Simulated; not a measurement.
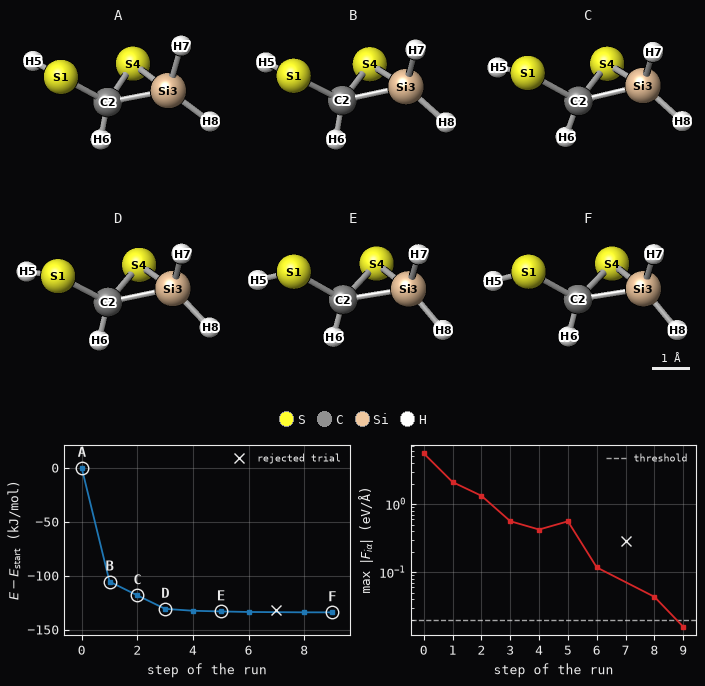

Frames of a relaxation of CH4S2Si, marked on the history of the run. The picture is a ball-and-stick view, seen from a free direction.

The run prepares the start of a later molecular dynamics calculation, from a guessed geometry.

All numbers below come from an electronic-structure code, RKS PBE/STO-3G. Settings: no spin polarisation; force threshold 0.02 eV/Å; at most 40 steps.

Describe the path.

After 8 accepted moves (9 points after the start) the energy has fallen by 133.9 kJ/mol. The largest force component goes from 5.5 to 0.016 eV/Å. The line search rejected the trial step at point 7 of the run, counted from 0. The atom that moves furthest after the best rigid fit is H5 (0.56 Å). By element the largest moves are H 0.56 Å, S 0.36 Å, Si 0.25 Å, C 0.17 Å. Near-neighbour distances that change, for instance: S1–S4 2.831 → 3.235 Å, C2–S4 1.669 → 1.887 Å, S1–C2 1.708 → 1.817 Å, C2–Si3 1.793 → 1.865 Å. Bond angles that change, for instance: S4–Si3–H7 105.6° → 119.8°, S4–Si3–H8 109.5° → 120.1°, S1–C2–S4 113.9° → 121.7°. Among other motions, torsion angles change about S1–C2 by about 30°. The run took roughly 15 core-seconds on a shared host. From step 0 to 1: S4 moves most (0.19 Å), energy −105.4 kJ/mol. From step 1 to 2: H6 moves most (0.18 Å), energy −12.7 kJ/mol. From step 2 to 3: H8 moves most (0.12 Å), energy −12.5 kJ/mol. From step 3 to 5: H5 moves most (0.26 Å), energy −2.38 kJ/mol. From step 5 to 9: H5 moves most (0.03 Å), energy −0.85 kJ/mol.

```csv
step,"E − E(0), kJ/mol","largest force component, eV/Å",note
0,0.00,5.5317,
1,-105.43,2.0997,
2,-118.17,1.3223,
3,-130.69,0.5599,
4,-132.45,0.4225,
5,-133.07,0.5580,
6,-133.58,0.1175,
7,-131.35,0.2892,rejected
8,-133.90,0.0435,
9,-133.92,0.0158,
```

Limits of the set-up: STO-3G is a minimal basis, so the numbers are rough.
